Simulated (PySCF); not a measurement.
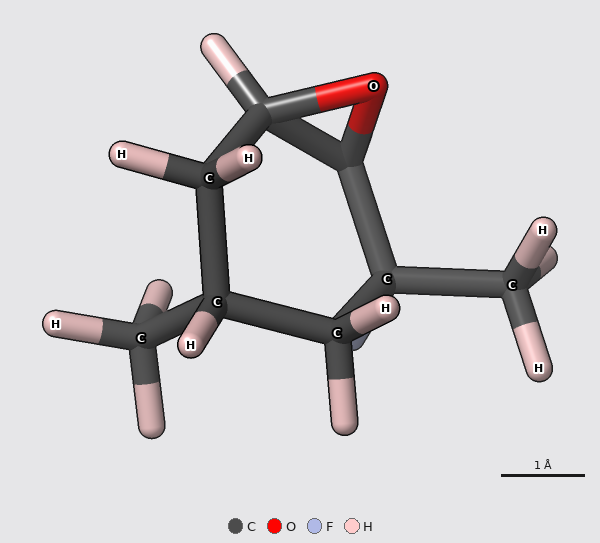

Figure 1. The structure (stick view, seen at a tilt).

## Run report: C8H13FO, NMR shielding calculation

C8H13FO, computed with GIAO wB97X-D/pcSseg-1 NMR shielding, non-relativistic, IEF-PCM dimethylsulfoxide (PySCF 2.14.0).

The geometry comes from this level: GFN2-xTB. Figures and captions count atoms from 1; the log counts them from 0 in places.

Input file:
```
{"job": {"xc": "wB97X-D", "basis": "pcSseg-1", "solvent": "dimethylsulfoxide", "grid": 3, "kind": "nmr", "pop": false}, "charge": 0, "multiplicity": 1}
C     -1.282100     1.779980    -0.454808
C     -0.475390     0.725978    -1.209125
C     -1.229122    -0.608134    -1.272422
C     -1.252460    -1.306866     0.070780
O     -0.209232    -2.201521     0.355407
C     -0.237856    -1.014816     1.088771
C      0.877257    -0.012243     0.846257
C      2.220784    -0.603385     1.263889
F      0.620268     1.067224     1.697316
C      0.910378     0.500243    -0.595559
H     -1.533540     1.439636     0.545454
H     -2.205831     1.996532    -0.987114
H     -0.711716     2.701211    -0.366332
H     -0.326508     1.080556    -2.235421
H     -2.253096    -0.438804    -1.606713
H     -0.742632    -1.268966    -1.993571
H     -2.226282    -1.643730     0.418405
H     -0.497379    -1.123988     2.140666
H      2.214697    -0.805477     2.332462
H      2.386810    -1.533878     0.729206
H      3.022698     0.096679     1.042766
H      1.476598     1.433623    -0.601775
H      1.448901    -0.232870    -1.198461
```

The first line tells a small driver script what to run in PySCF; the rest is the geometry in Å.

Run on 1 CPU thread, shared host.

Launch command:
```bash
OMP_NUM_THREADS=1 python <driver script> task.json out
```

What the program printed:
```
coarse grid: 18920 points
cycle   1  E = -487.3191377094  dE =  1.950e+00  |g| = 7.955e-01  |ddm| = 4.175e+00
cycle   2  E = -487.2997229708  dE =  1.941e-02  |g| = 9.313e-01  |ddm| = 1.095e+00
cycle   3  E = -487.4371875656  dE = -1.375e-01  |g| = 6.558e-02  |ddm| = 5.965e-01
cycle   4  E = -487.4379706961  dE = -7.831e-04  |g| = 3.046e-02  |ddm| = 6.999e-02
cycle   5  E = -487.4381672593  dE = -1.966e-04  |g| = 7.556e-03  |ddm| = 2.900e-02
cycle   6  E = -487.4381763481  dE = -9.089e-06  |g| = 2.931e-03  |ddm| = 8.021e-03
final grid: 268792 points
cycle   7  E = -487.5203077080  dE = -3.445e-04  |g| = 7.487e-03  |ddm| = 6.785e-02
cycle   8  E = -487.5203105142  dE = -2.806e-06  |g| = 7.803e-03  |ddm| = 1.432e-02
cycle   9  E = -487.5203205305  dE = -1.002e-05  |g| = 9.122e-04  |ddm| = 5.133e-03
cycle  10  E = -487.5203206878  dE = -1.574e-07  |g| = 4.942e-04  |ddm| = 1.567e-03
cycle  11  E = -487.5203207416  dE = -5.374e-08  |g| = 7.199e-05  |ddm| = 5.237e-04
cycle  12  E = -487.5203207429  dE = -1.289e-09  |g| = 4.165e-05  |ddm| = 1.421e-04
cycle  13  E = -487.5203207432  dE = -3.301e-10  |g| = 7.050e-06  |ddm| = 5.403e-05
```

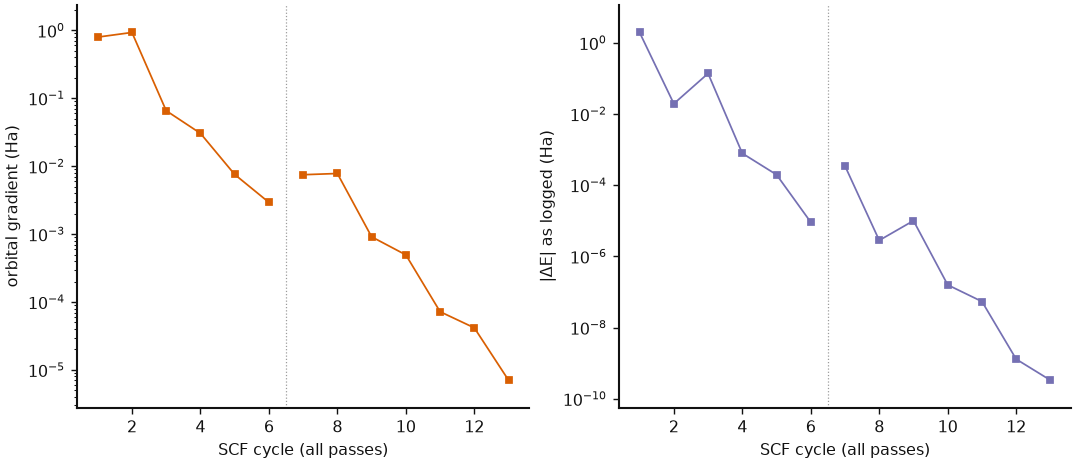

Figure 2. Convergence of the self-consistent field: orbital gradient and size of the energy change against the SCF cycle. The dotted line marks the change from a coarse to the final integration grid. The first 6 cycles use a coarse grid, the final grid takes over at cycle 7, and the field converges after 13 cycles in all.

```
converged SCF energy = -487.5203207432

GIAO shielding tensors (ppm)
atom      isotropic    diamagn.    paramagn.     s11        s22        s33       span
  0 C      165.497     247.935     -82.438    148.123    164.781    183.587     35.463
  1 C      158.452     245.291     -86.838    155.550    159.211    160.597      5.047
  2 C      153.120     246.594     -93.474    143.800    153.072    162.488     18.688
  3 C      136.406     252.987    -116.580     85.425    147.999    175.795     90.370
  4 O      301.079     401.977    -100.899    140.728    368.924    393.583    252.855
  5 C      133.525     250.941    -117.416     84.522    138.981    177.071     92.549
  6 C       91.808     241.117    -149.308     56.611     68.217    150.597     93.987
  7 C      158.901     247.320     -88.419    139.300    150.072    187.330     48.029
  8 F      358.538     478.560    -120.021    327.711    365.381    382.522     54.811
  9 C      146.249     249.462    -103.213    139.413    140.564    158.771     19.358
 10 H       30.508      31.602      -1.093     26.485     31.816     33.224      6.740
 11 H       30.805      29.709       1.096     26.108     27.820     38.486     12.378
 12 H       30.864      30.416       0.448     26.174     28.762     37.655     11.482
 13 H       30.073      31.359      -1.286     26.146     26.629     37.444     11.298
 14 H       29.883      30.519      -0.636     25.243     28.022     36.384     11.141
 15 H       30.134      30.064       0.069     25.642     28.246     36.513     10.871
 16 H       28.550      30.322      -1.772     21.470     26.421     37.759     16.289
 17 H       28.806      31.538      -2.732     23.006     26.567     36.844     13.838
 18 H       30.113      28.975       1.138     26.257     27.490     36.593     10.336
 19 H       30.507      29.729       0.778     25.772     29.587     36.164     10.391
 20 H       30.183      29.231       0.952     25.941     28.403     36.205     10.264
 21 H       30.104      32.200      -2.096     25.670     29.235     35.408      9.739
 22 H       30.397      32.763      -2.366     26.428     29.487     35.276      8.848
```

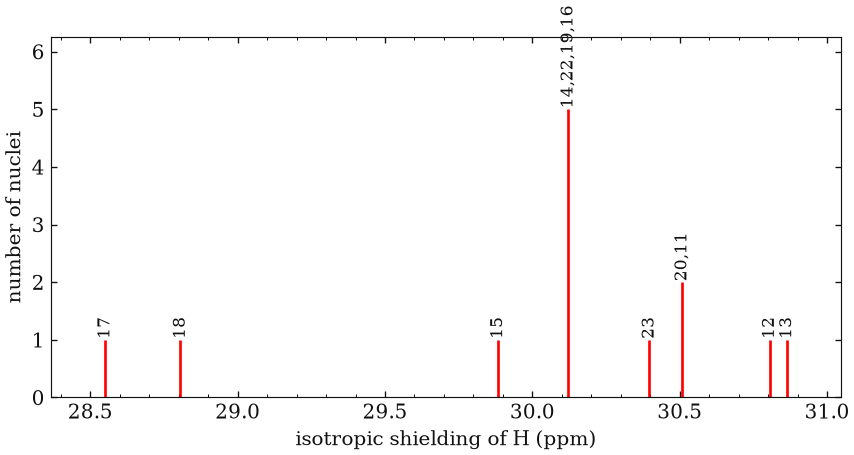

Figure 3. Isotropic shieldings of the hydrogen nuclei in this fixed geometry, labelled by atom number; shielding grows to the right, so chemical shift grows to the left. The least shielded is H17 (28.6 ppm), the most shielded H13 (30.9 ppm).

Key numbers:

```json
{"quantity": "outcome", "value": "converged"}
{"quantity": "total energy", "value": "−487.520321 hartree"}
{"quantity": "HOMO", "value": "−9.83 eV"}
{"quantity": "LUMO", "value": "3.38 eV"}
{"quantity": "dipole moment", "value": "1.63 D"}
{"quantity": "isotropic shielding, C", "value": "91.8 to 165.5 ppm"}
{"quantity": "isotropic shielding, O", "value": "301.1 ppm"}
{"quantity": "isotropic shielding, F", "value": "358.5 ppm"}
{"quantity": "isotropic shielding, H", "value": "28.6 to 30.9 ppm"}
{"quantity": "wall time", "value": "70 s"}
{"quantity": "peak memory", "value": "1.4 GiB"}
```

Hardware: one thread of Intel Xeon Platinum 8581C. The machine was shared with other jobs.
